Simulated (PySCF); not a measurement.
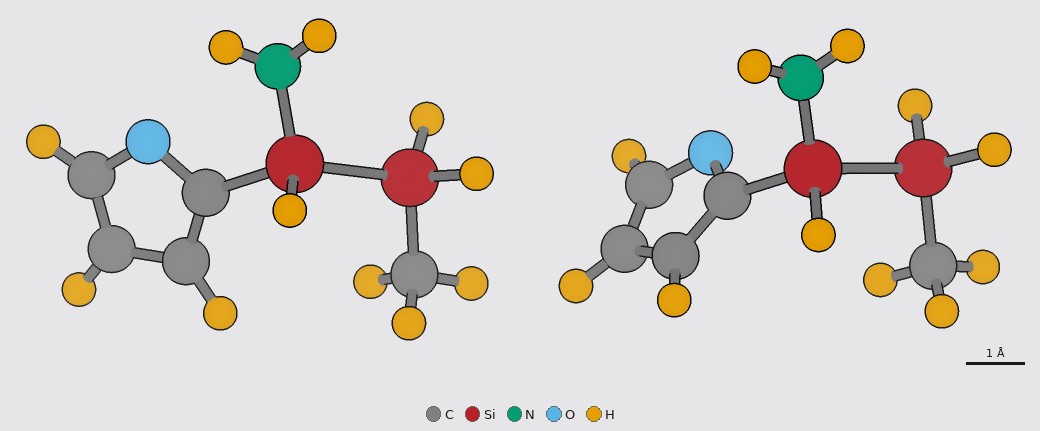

Two geometries of C₅H₁₁NOSi₂, drawn at one scale. One is the start of a relaxation, the other its converged end. The picture is a ball-and-stick view, seen at a tilt.

Method: PBE0-D3(BJ)/def2-SVP geometry optimisation, gas phase (PySCF). 

Question: Which one is relaxed?

Answer: The right one is the relaxed one. The start comes from GFN2-xTB. Its atoms were then displaced at random by about 0.01 Å. The energy falls by 36.2 kJ/mol in 24 geometry steps. The largest moves after the best rigid fit, 1.90 Å, are those of H atoms. By element the largest moves are H 1.90 Å, O 1.21 Å, C 1.05 Å, N 0.56 Å, Si 0.27 Å. Some distances before and after: C–H 1.035 → 1.088 Å, Si–Si 2.296 → 2.345 Å, H–N 0.973 → 1.014 Å, C–H 1.060 → 1.088 Å. Among the angles between lasting bonds that change: N–Si–C 101.2° → 110.8°, Si–Si–H 116.4° → 109.3°, Si–Si–C 114.8° → 108.4°. Among other motions, torsion angles change about C–Si by about 70°.

The PBE0-D3(BJ)/def2-SVP geometry optimisation behind this (20 atoms in its input) took 6.7 min of wall time on one thread of Intel Xeon Platinum 8488C, with a peak memory of 0.89 GiB. The host was shared with other jobs.
